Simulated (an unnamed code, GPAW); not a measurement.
**Geometry or basis: what sets the conductance of disilanedithiol between two Au chains**

Wanted: T(E) of disilanedithiol between two Au chains at a relaxed geometry in two programs, beside the unrelaxed structure.

Program: GPAW 26.7.0 and the unnamed code. Level of theory: unnamed-code plane waves; relaxation of the junction with the lead ends held; PAW set soft_1, in the first sound run; inputs show where later runs differ. Results are calculated unless marked as measured.

## 1. Starting point

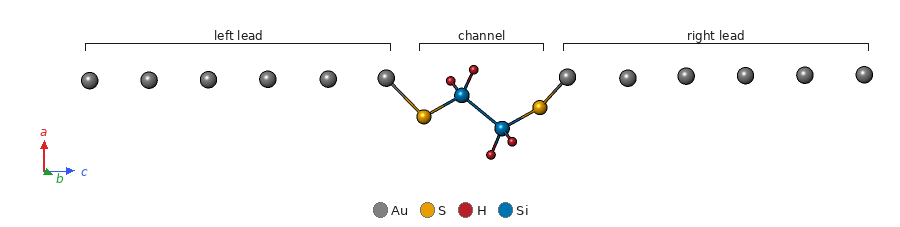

Start, viewed from the side, with the c axis across the page; gold grey, sulfur orange, hydrogen red, silicon blue.

The cell holds 20 atoms: 12 Au, 2 S, 4 H and 2 Si. Its edges and angles: a = 13.402 Å, b = 10.856 Å, c = 36.516 Å, α = 90.0°, β = 90.0°, γ = 90.0°. Regions: left lead, 6 atoms (6 Au); channel, 8 atoms (2 S, 4 H and 2 Si); right lead, 6 atoms (6 Au). Vacuum lies along a and b. The structure is stacked along c, and the current runs across the ab planes.

## 2. Relaxing the atoms

Transmission follows bond lengths closely, so the atoms between the held lead ends are relaxed first, from a slightly shaken start that lets symmetry break.

Input file input.yaml:

```yaml
crystal:
  lattice:
    - [13.4022457903, 0.0, 0.0]
    - [0.0, 10.8560781198, 0.0]
    - [0.0, 0.0, 36.5163579055]
  atoms:
    - { symbol: Au, position: [0.5, 0.5, 0.0356004836] }
    - { symbol: Au, position: [0.5, 0.5, 0.1068014507] }
    - { symbol: Au, position: [0.5, 0.5, 0.1780024179] }
    - { symbol: Au, position: [0.5, 0.5, 0.2492033851] }
    - { symbol: Au, position: [0.499194907, 0.5033262706, 0.3215519487] }
    - { symbol: Au, position: [0.5007101107, 0.5011444304, 0.3912031299] }
    - { symbol: S, position: [0.374325451, 0.4986219224, 0.4364206854] }
    - { symbol: H, position: [0.4809150437, 0.2992159053, 0.4765386175] }
    - { symbol: Si, position: [0.4392883194, 0.4209124245, 0.4850089833] }
    - { symbol: H, position: [0.5259393906, 0.503662161, 0.4959529456] }
    - { symbol: H, position: [0.2414742203, 0.3327746551, 0.5234506998] }
    - { symbol: Si, position: [0.3304418875, 0.4125291995, 0.5336146097] }
    - { symbol: H, position: [0.2930206091, 0.5336783921, 0.5409082888] }
    - { symbol: S, position: [0.3945282322, 0.3483960322, 0.5815163008] }
    - { symbol: Au, position: [0.4994733432, 0.4999214421, 0.6085347731] }
    - { symbol: Au, position: [0.4946537916, 0.5017863789, 0.6809075543] }
    - { symbol: Au, position: [0.5, 0.5, 0.7507966149] }
    - { symbol: Au, position: [0.5, 0.5, 0.8219975821] }
    - { symbol: Au, position: [0.5, 0.5, 0.8931985493] }
    - { symbol: Au, position: [0.5, 0.5, 0.9643995164] }
kpoints:
  mp_grid: { grid: [1, 1, 2] }
hamiltonian:
  xc: pbe
  pseudopotentials: { kind: paw, paw: { folder: soft_1 } }
scf:
  occupations: { method: fermi_dirac, width: 0.1 }
relax:
  f_tol: 0.03
  max_steps: 80
  constraints: [{ sites: [0, 1, 2, 3, 16, 17, 18, 19] }]
```

Started as:

```console
dft run input.yaml --threads 4 --pin off --max-ram 8192MiB --backend cpu --events-out ev --progress --plain --runs-dir out
```

Numbers of over 12 decimals in the logs are rounded to 6 here.

Log:

```text
Engine: dft, x86_64-unknown-linux-gnu
Pseudopotentials: kind: paw
Pseudopotential: Au, paw, valence charge 19, recommended cutoff 420 eV (normal), soft_1/Au.paw
Pseudopotential: S, paw, valence charge 6, recommended cutoff 420 eV (normal), soft_1/S.paw
Pseudopotential: H, paw, valence charge 1, recommended cutoff 420 eV (normal), soft_1/H.paw
Pseudopotential: Si, paw, valence charge 4, recommended cutoff 420 eV (normal), soft_1/Si.paw
Functional definition: PBE
  parameter kappa = 0.804
  parameter beta = 0.066725
  exchange = pbe_x(kappa = kappa, mu = beta*pi^2/3)
  correlation = pbe_c(beta = beta)
Crystal: 20 atoms, lattice volume = 5312.978 Å³
Basis set: ecut = 420 eV, 103891 PW (Γ), exchange–correlation on 180×150×500 points (8 copies of the dense FFT grid, shifted against one another)
Bands: 152, of which v1, the nominal top of the filled ones, is band 126 counted from 1 (125 counted from 0)
Symmetry: 1 space group operations
Space group: P1 (ITA 1), of the structure as read, at distance tolerance 1.7e-4 Å
k-points: 2
Non-local potential: Au, projectors of the file, l = 0: 3, l = 1: 2, l = 2: 2, l = 3: 1
Non-local potential: S, projectors of the file, l = 0: 2, l = 1: 2, l = 2: 1
Non-local potential: H, projectors of the file, l = 0: 2, l = 1: 1
Non-local potential: Si, projectors of the file, l = 0: 2, l = 1: 2, l = 2: 1
PAW form: soft (Blöchl's): semilocal exchange-correlation on the pseudo side does not see the compensation charge
PAW one-centre angular grid: Au, 590 points (default); XC on 64 Gauss nodes
PAW one-centre angular grid: S, 110 points (default); XC on 64 Gauss nodes
PAW one-centre angular grid: H, 110 points (default); XC on 64 Gauss nodes
PAW one-centre angular grid: Si, 110 points (default); XC on 64 Gauss nodes
Initial density: superposition of atomic densities (neutral atoms: chi_scale 0, normalization atom)
Initial wavefunctions: pseudopotential atomic-orbital guess
Functional: x = pbe(κ = 0.804, μ = 0.219515), c = pbe(β = 0.066725)
SCF iter   1: F=—  HF=-160941.307966 eV  |F-HF|=—  |Δ(HF+E_count)|=         —  Δρ=1.66e-2  dr2=1.86e1  ethr=3.10e-3  ⟨swp⟩=9.5  Hψ=1732  notcnv=0  defer=21
preconditioner: auto → LDOS  [metal: Δε(μ)=0.231 eV  Ē_g=6.047 eV  σ=0.100 eV  W_gap=0.47  n_scr=408 (ndim 8)  ℏωp=6.4 eV  f_vac=0.837  D(μ)=18.07/eV (n_scr^D=48)  β→1.0]
SCF iter   2: F=—  HF=-160938.217424 eV  |F-HF|=—  |Δ(HF+E_count)|=    3.09e0  Δρ=1.08e-2  dr2=1.84e1  ethr=3.10e-3  ⟨swp⟩=4.5  Hψ=698  notcnv=0  defer=25
SCF iter   3: F=—  HF=-160936.949319 eV  |F-HF|=—  |Δ(HF+E_count)|=    1.27e0  Δρ=2.61e-3  dr2=1.89e0  ethr=3.10e-3  ⟨swp⟩=4.0  Hψ=621  notcnv=0  defer=29
SCF iter   4: F=—  HF=-160936.822011 eV  |F-HF|=—  |Δ(HF+E_count)|=   1.27e-1  Δρ=1.43e-3  dr2=4.49e-1  ethr=7.48e-4  ⟨swp⟩=3.0  Hψ=370  notcnv=0  defer=28
SCF iter   5: F=—  HF=-160936.781825 eV  |F-HF|=—  |Δ(HF+E_count)|=   4.02e-2  Δρ=4.99e-4  dr2=4.35e-2  ethr=1.78e-4  ⟨swp⟩=1.0  Hψ=276  notcnv=0  defer=28
SCF iter   6: F=—  HF=-160936.779601 eV  |F-HF|=—  |Δ(HF+E_count)|=   2.22e-3  Δρ=2.99e-4  dr2=1.87e-2  ethr=1.73e-5  ⟨swp⟩=2.0  Hψ=500  notcnv=0  defer=28
SCF iter   7: F=—  HF=-160936.777379 eV  |F-HF|=—  |Δ(HF+E_count)|=   2.22e-3  Δρ=1.35e-4  dr2=4.26e-3  ethr=7.43e-6  ⟨swp⟩=2.5  Hψ=369  notcnv=0  defer=28
SCF iter   8: F=—  HF=-160936.777447 eV  |F-HF|=—  |Δ(HF+E_count)|=   6.89e-5  Δρ=5.04e-5  dr2=3.06e-4  ethr=1.69e-6  ⟨swp⟩=2.0  Hψ=278  notcnv=0  defer=28
SCF iter   9: F=—  HF=-160936.777602 eV  |F-HF|=—  |Δ(HF+E_count)|=   1.55e-4  Δρ=2.40e-5  dr2=6.61e-5  ethr=1.22e-7  ⟨swp⟩=2.0  Hψ=427  notcnv=0  defer=28
SCF iter  10: F=—  HF=-160936.777672 eV  |F-HF|=—  |Δ(HF+E_count)|=   6.95e-5  Δρ=1.34e-5  dr2=2.75e-5  ethr=8.93e-9  ⟨swp⟩=5.0  Hψ=1112  notcnv=0
SCF iter  11: F=-160936.777691 eV  HF=-160936.777688 eV  |F-HF|=2.97e-6  |Δ(HF+E_count)|=   1.65e-5  Δρ=6.41e-6  dr2=4.96e-6  ethr=8.93e-9  ⟨swp⟩=4.0  Hψ=928  notcnv=0
SCF 1 converged in 11 iterations: F = -160936.777691 eV  dr2 = 4.96e-6
  greatest PAW one-centre occupation: 1.000 electrons in one spin orbital (limit 2), on the Au atom at site 5 (counted from 0), in its partial waves of l = 0
relax step   1: F+E_penalty+E_count = -160936.77769105 eV  Δ(F+E_penalty+E_count) = +0.000e0 eV  max|allowed force component| = 1.334e0 eV/Å  Δτ_max = 0.0000 Å  (11 SCF iters, dr2 threshold 2.25e-5 eV, accepted)
Initial density: handed on by an earlier stage of this run
Initial wavefunctions: those handed on with the density
iter 1 solved again at ethr=3.64e-4 eV; its pass at ethr=3.10e-3 eV (dr2=9.18e-1 eV) is discarded
SCF iter   1: F=—  HF=-160937.322452 eV  |F-HF|=—  |Δ(HF+E_count)|=         —  Δρ=3.05e-3  dr2=7.82e-1  ethr=3.64e-4  ⟨swp⟩=1.0  Hψ=1218  notcnv=0  defer=28
preconditioner: auto → LDOS  [metal: Δε(μ)=0.065 eV  Ē_g=6.375 eV  σ=0.100 eV  W_gap=0.16  n_scr=408 (ndim 8)  ℏωp=6.4 eV  f_vac=0.845  D(μ)=13.94/eV (n_scr^D=28)  β→1.0]
SCF iter   2: F=—  HF=-160937.264234 eV  |F-HF|=—  |Δ(HF+E_count)|=   5.82e-2  Δρ=1.24e-3  dr2=1.45e-1  ethr=3.10e-4  ⟨swp⟩=3.0  Hψ=504  notcnv=0  defer=28
SCF iter   3: F=—  HF=-160937.237808 eV  |F-HF|=—  |Δ(HF+E_count)|=   2.64e-2  Δρ=5.69e-4  dr2=3.79e-2  ethr=5.74e-5  ⟨swp⟩=2.5  Hψ=588  notcnv=0  defer=28
SCF iter   4: F=—  HF=-160937.228523 eV  |F-HF|=—  |Δ(HF+E_count)|=   9.29e-3  Δρ=1.38e-4  dr2=1.85e-3  ethr=1.50e-5  ⟨swp⟩=2.0  Hψ=472  notcnv=0  defer=28
SCF iter   5: F=—  HF=-160937.228563 eV  |F-HF|=—  |Δ(HF+E_count)|=   3.98e-5  Δρ=5.94e-5  dr2=3.89e-4  ethr=7.35e-7  ⟨swp⟩=2.0  Hψ=472  notcnv=0  defer=28
SCF iter   6: F=—  HF=-160937.228792 eV  |F-HF|=—  |Δ(HF+E_count)|=   2.29e-4  Δρ=2.88e-5  dr2=9.79e-5  ethr=1.54e-7  ⟨swp⟩=2.0  Hψ=426  notcnv=0  defer=28
SCF iter   7: F=-160937.228881 eV  HF=-160937.228873 eV  |F-HF|=7.62e-6  |Δ(HF+E_count)|=   8.12e-5  Δρ=1.32e-5  dr2=2.04e-5  ethr=3.89e-8  ⟨swp⟩=4.0  Hψ=950  notcnv=0
SCF 2 converged in 7 iterations: F = -160937.228881 eV  dr2 = 2.04e-5
relax step   2: F+E_penalty+E_count = -160937.22888094 eV  Δ(F+E_penalty+E_count) = -4.512e-1 eV  max|allowed force component| = 3.874e-1 eV/Å  Δτ_max = 0.1949 Å  (7 SCF iters, dr2 threshold 1.00e-4 eV, accepted)
SCF iter   1: F=—  HF=-160937.394018 eV  |F-HF|=—  |Δ(HF+E_count)|=         —  Δρ=1.76e-3  dr2=1.84e-1  ethr=1.53e-3  ⟨swp⟩=5.5  Hψ=802  notcnv=0  defer=28
preconditioner: auto → LDOS  [metal: Δε(μ)=0.073 eV  Ē_g=6.378 eV  σ=0.100 eV  W_gap=0.18  n_scr=408 (ndim 8)  ℏωp=6.4 eV  f_vac=0.845  D(μ)=14.13/eV (n_scr^D=28)  β→1.0]
SCF iter   2: F=—  HF=-160937.395669 eV  |F-HF|=—  |Δ(HF+E_count)|=   1.65e-3  Δρ=1.06e-3  dr2=1.30e-1  ethr=7.30e-5  ⟨swp⟩=2.0  Hψ=593  notcnv=0  defer=28
[...]
relax step  15: F+E_penalty+E_count = -160938.18701772 eV  Δ(F+E_penalty+E_count) = -1.140e-2 eV  max|allowed force component| = 1.568e-1 eV/Å  Δτ_max = 0.1911 Å  (8 SCF iters, dr2 threshold 2.96e-6 eV, accepted)
relax step  16: F+E_penalty+E_count = -160938.19166330 eV  Δ(F+E_penalty+E_count) = -4.646e-3 eV  max|allowed force component| = 1.661e-1 eV/Å  Δτ_max = 0.1953 Å  (7 SCF iters, dr2 threshold 2.24e-5 eV, accepted)
relax step  17: F+E_penalty+E_count = -160938.19665094 eV  Δ(F+E_penalty+E_count) = -4.988e-3 eV  max|allowed force component| = 1.593e-1 eV/Å  Δτ_max = 0.1198 Å  (6 SCF iters, dr2 threshold 2.76e-5 eV, accepted)
relax step  18: F+E_penalty+E_count = -160938.19867169 eV  Δ(F+E_penalty+E_count) = -2.021e-3 eV  max|allowed force component| = 7.819e-2 eV/Å  Δτ_max = 0.0634 Å  (5 SCF iters, dr2 threshold 2.33e-5 eV, accepted)
relax step  19: F+E_penalty+E_count = -160938.20096816 eV  Δ(F+E_penalty+E_count) = -2.296e-3 eV  max|allowed force component| = 7.557e-2 eV/Å  Δτ_max = 0.0762 Å  (7 SCF iters, dr2 threshold 1.47e-6 eV, accepted)
relax step  20: F+E_penalty+E_count = -160938.20195207 eV  Δ(F+E_penalty+E_count) = -9.839e-4 eV  max|allowed force component| = 4.620e-2 eV/Å  Δτ_max = 0.0219 Å  (6 SCF iters, dr2 threshold 1.38e-6 eV, accepted)
relax step  21: F+E_penalty+E_count = -160938.20258695 eV  Δ(F+E_penalty+E_count) = -6.349e-4 eV  max|allowed force component| = 2.675e-2 eV/Å  Δτ_max = 0.0380 Å  (8 SCF iters, accepted)
relax step  22: F+E_penalty+E_count = -160938.20359708 eV  Δ(F+E_penalty+E_count) = -1.010e-3 eV  max|allowed force component| = 2.345e-2 eV/Å  Δτ_max = 0.0955 Å  (9 SCF iters, accepted)
relax step  23: F+E_penalty+E_count = -160938.20450127 eV  Δ(F+E_penalty+E_count) = -9.042e-4 eV  max|allowed force component| = 5.133e-2 eV/Å  Δτ_max = 0.1143 Å  (9 SCF iters, accepted)
relax step  24: F+E_penalty+E_count = -160938.20526657 eV  Δ(F+E_penalty+E_count) = -7.653e-4 eV  max|allowed force component| = 5.859e-2 eV/Å  Δτ_max = 0.1186 Å  (8 SCF iters, dr2 threshold 2.02e-6 eV, accepted)
relax step  25: F+E_penalty+E_count = -160938.20571124 eV  Δ(F+E_penalty+E_count) = -4.447e-4 eV  max|allowed force component| = 3.864e-2 eV/Å  Δτ_max = 0.0320 Å  (6 SCF iters, dr2 threshold 3.43e-6 eV, accepted)
relax step  26: F+E_penalty+E_count = -160938.20621543 eV  Δ(F+E_penalty+E_count) = -5.042e-4 eV  max|allowed force component| = 3.419e-2 eV/Å  Δτ_max = 0.0596 Å  (9 SCF iters, accepted)
relax step  27: F+E_penalty+E_count = -160938.20546477 eV  Δ(F+E_penalty+E_count) = +7.507e-4 eV  max|allowed force component| = 5.394e-2 eV/Å  Δτ_max = 0.0507 Å  (8 SCF iters, rejected (line search))
SCF iter   1: F=—  HF=-160938.208862 eV  |F-HF|=—  |Δ(HF+E_count)|=         —  Δρ=4.49e-4  dr2=7.29e-3  ethr=2.74e-5  ⟨swp⟩=6.0  Hψ=874  notcnv=0  defer=14
preconditioner: auto → LDOS  [metal: Δε(μ)=0.134 eV  Ē_g=6.455 eV  σ=0.100 eV  W_gap=0.31  n_scr=408 (ndim 8)  ℏωp=6.4 eV  f_vac=0.846  D(μ)=12.36/eV (n_scr^D=22)  β→1.0]
SCF iter   2: F=—  HF=-160938.208050 eV  |F-HF|=—  |Δ(HF+E_count)|=   8.12e-4  Δρ=1.64e-4  dr2=2.86e-3  ethr=2.89e-6  ⟨swp⟩=2.0  Hψ=580  notcnv=0  defer=15
SCF iter   3: F=—  HF=-160938.207528 eV  |F-HF|=—  |Δ(HF+E_count)|=   5.23e-4  Δρ=7.42e-5  dr2=7.13e-4  ethr=1.14e-6  ⟨swp⟩=2.0  Hψ=505  notcnv=0  defer=15
SCF iter   4: F=—  HF=-160938.207369 eV  |F-HF|=—  |Δ(HF+E_count)|=   1.59e-4  Δρ=1.87e-5  dr2=3.12e-5  ethr=2.83e-7  ⟨swp⟩=2.0  Hψ=502  notcnv=0  defer=15
SCF iter   5: F=—  HF=-160938.206518 eV  |F-HF|=—  |Δ(HF+E_count)|=   8.51e-4  Δρ=6.89e-6  dr2=5.06e-6  ethr=1.24e-8  ⟨swp⟩=2.5  Hψ=506  notcnv=0  defer=15
SCF iter   6: F=—  HF=-160938.206528 eV  |F-HF|=—  |Δ(HF+E_count)|=   9.13e-6  Δρ=3.13e-6  dr2=9.00e-7  ethr=2.01e-9  ⟨swp⟩=2.0  Hψ=476  notcnv=0  defer=15
SCF iter   7: F=—  HF=-160938.206532 eV  |F-HF|=—  |Δ(HF+E_count)|=   4.74e-6  Δρ=1.54e-6  dr2=2.35e-7  ethr=3.57e-10  ⟨swp⟩=2.0  Hψ=425  notcnv=0  defer=15
SCF iter   8: F=-160938.206534 eV  HF=-160938.206533 eV  |F-HF|=1.52e-7  |Δ(HF+E_count)|=   1.05e-6  Δρ=6.38e-7  dr2=4.29e-8  ethr=3.97e-11  ⟨swp⟩=5.0  Hψ=1125  notcnv=0
SCF 28 converged in 8 iterations: F = -160938.206534 eV  dr2 = 4.29e-8
relax step  28: F+E_penalty+E_count = -160938.20653355 eV  Δ(F+E_penalty+E_count) = -3.181e-4 eV  max|allowed force component| = 5.223e-3 eV/Å  Δτ_max = 0.0203 Å  (8 SCF iters, accepted)
SCF converged after 8 iterations
Free energy (F): -160938.206534 eV
Harris-Foulkes:  -160938.206533 eV  (|F-HF|=1.52e-7)
Internal energy: -160937.766934 eV  (E = F + TS)
E sigma→0 (E₀):  -160937.986734 eV
Entropy (-TS):   -0.439599 eV (-21.980 meV/atom)
Fermi energy:    -4.995406 eV
--- Per-component energies (eV) ---
  E_band       = -8022.359321
  E_kinetic    = 7288.035331
  E_local      = -94730.619346  (includes V_loc(G=0)·N_el)
  E_nonlocal   = 1297.968314
  E_hartree    = 43168.390987
  E_xc         = -2884.032745
  E_vxc        = -3405.289166  (∫ρ·V_xc dr)
  E_paw        = -119035.885678  (= ΣΔE_a)
  E_vpaw       = -4809.238301  (= ΣTr[D̂ρ^β])
  E_aug_tail   = 0.015876  (compensation charges beyond the density's cutoff)
  E_ewald      = 3958.360327
  E_smearing   = -0.439599  (= −TS)
  E_closure    = 0.000000  (closes the sum)
  Σ components = -160938.206534   (vs F -160938.206534, Δ=0.00e0)
--- Forces (eV/Å), atoms counted from 1 ---
  atom   1  Au     0.02289891     0.03237038     0.01464557
  atom   2  Au     0.01460438     0.01523094    -0.03906742
  atom   3  Au    -0.11752966    -0.17293483     0.08907191
  atom   4  Au     0.07782091     0.13014505     0.07643800
  atom   5  Au     0.00035446     0.00072695     0.00131438
  atom   6  Au     0.00088249    -0.00064238     0.00021103
  atom   7  S     -0.00214545     0.00139038    -0.00204651
  atom   8  H     -0.00020535    -0.00427066     0.00069861
  atom   9  Si    -0.00322771     0.00154454     0.00522270
  atom  10  H      0.00193050     0.00106636     0.00095437
  atom  11  H     -0.00402698    -0.00056453    -0.00112158
  atom  12  Si     0.00308184    -0.00434254    -0.00439810
  atom  13  H      0.00116229     0.00216836     0.00019783
  atom  14  S      0.00058764    -0.00205323     0.00127975
  atom  15  Au    -0.00128814    -0.00028966    -0.00061157
  atom  16  Au     0.00023576    -0.00090842    -0.00092287
  atom  17  Au     0.11095358     0.10606175    -0.07738065
  atom  18  Au    -0.14433639    -0.15062099    -0.08931577
  atom  19  Au     0.01155588     0.01704211     0.03985081
  atom  20  Au     0.02672764     0.02890302    -0.01501581
  max |Σ_I F_I| component: 3.66e-5 eV/Å
--- Relaxed structure (28 steps of the walk, 27 accepted, 0 SCFs on fresh bases) ---
  F+E_penalty+E_count = -160938.20653355 eV   max|allowed force component| = 5.223e-3 eV/Å
  atoms:
    - { symbol: Au, position: [0.5, 0.5, 0.035600] }
    - { symbol: Au, position: [0.5, 0.5, 0.106801] }
    - { symbol: Au, position: [0.5, 0.5, 0.178002] }
    - { symbol: Au, position: [0.5, 0.5, 0.249203] }
    - { symbol: Au, position: [0.441744, 0.396318, 0.308934] }
    - { symbol: Au, position: [0.449842, 0.484425, 0.374347] }
    - { symbol: S, position: [0.391199, 0.496170, 0.432255] }
    - { symbol: H, position: [0.492149, 0.278585, 0.469047] }
    - { symbol: Si, position: [0.495324, 0.416207, 0.470367] }
    - { symbol: H, position: [0.600177, 0.458834, 0.464960] }
    - { symbol: H, position: [0.325499, 0.438852, 0.530935] }
    - { symbol: Si, position: [0.432693, 0.476761, 0.529466] }
    - { symbol: H, position: [0.440208, 0.612789, 0.534743] }
    - { symbol: S, position: [0.521498, 0.372298, 0.567568] }
    - { symbol: Au, position: [0.498231, 0.439464, 0.625508] }
    - { symbol: Au, position: [0.430699, 0.408489, 0.690890] }
    - { symbol: Au, position: [0.5, 0.5, 0.750797] }
    - { symbol: Au, position: [0.5, 0.5, 0.8219975821] }
    - { symbol: Au, position: [0.5, 0.5, 0.8931985493] }
    - { symbol: Au, position: [0.5, 0.5, 0.9643995164] }
```

Wall time 5.3 min (4 threads of Intel Xeon 6975P-C (Granite Rapids), shared host); peak memory 7.1 GiB.

Step by step (22 of 28):

```
step  energy less that of the first step (eV)  largest force component (eV/Å)
   1                                   0.0000                          1.3342
   2                                  -0.4512                          0.3874
   4                                  -0.7031                          0.1926
   5                                  -0.8258                          0.1668
   6                                  -0.9486                          0.2524
   7                                  -1.0730                          0.2831
   9                                  -1.2578                          0.2036
  10                                  -1.2976                          0.2223
  11                                  -1.3342                          0.2823
  13                                  -1.3783                          0.1091
  14                                  -1.3979                          0.1041
  15                                  -1.4093                          0.1568
  16                                  -1.4140                          0.1661
  18                                  -1.4210                          0.0782
  19                                  -1.4233                          0.0756
  20                                  -1.4243                          0.0462
  22                                  -1.4259                          0.0234
  23                                  -1.4268                          0.0513
  24                                  -1.4276                          0.0586
  25                                  -1.4280                          0.0386
  27                                  -1.4278                          0.0539
  28                                  -1.4288                          0.0052
```

Relaxation step 27 was tried and not accepted.

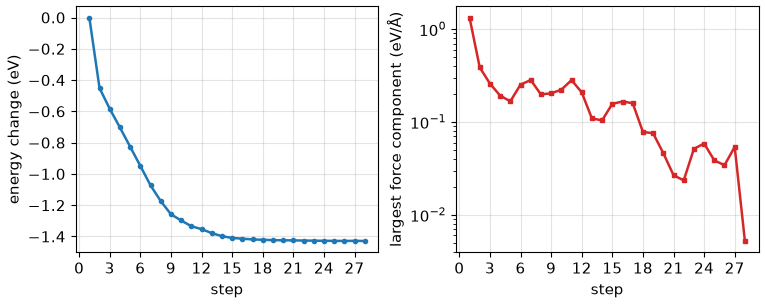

Energy and largest force along the relaxation.

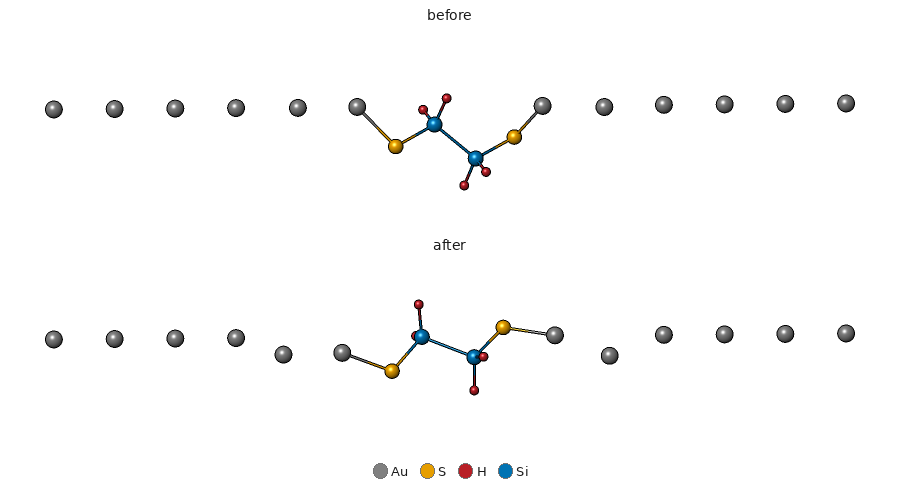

The structure before and after the relaxation, drawn at the same scale.

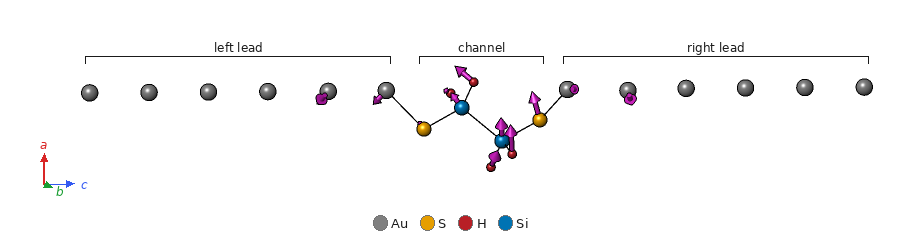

Displacements in the relaxation, scaled; the longest in the cell stands for 2.16 Å.

The atoms that moved most (Å):

```
atom      dx      dy      dz  length
 H13   1.973   0.859  -0.225   2.163
 S14   1.702   0.259  -0.509   1.795
 H11   1.126   1.152   0.273   1.634
 H10   0.995  -0.487  -1.132   1.584
Si12   1.370   0.697  -0.151   1.545
 Au5  -0.770  -1.162  -0.461   1.468
Au16  -0.857  -1.013   0.365   1.376
 Au6  -0.682  -0.182  -0.616   0.936
```

This step gave:

* free energy: -160938.2065 eV
* smearing term TS: 0.4396 eV
* symmetry operations: 1

The relaxation lowered the energy of the cell by 1.43 eV.

(Part 1 of 4 ends here.)

[Logs are printed without paths, hosts, clocks, repeated set-up lines and the standing remarks that a program may print on its own settings, such as how far it seeks lower states.]

[Hosts, paths, dates, database ids (printed as entryN), source tags and the programs' standing remarks are cut or masked in the printed files.]
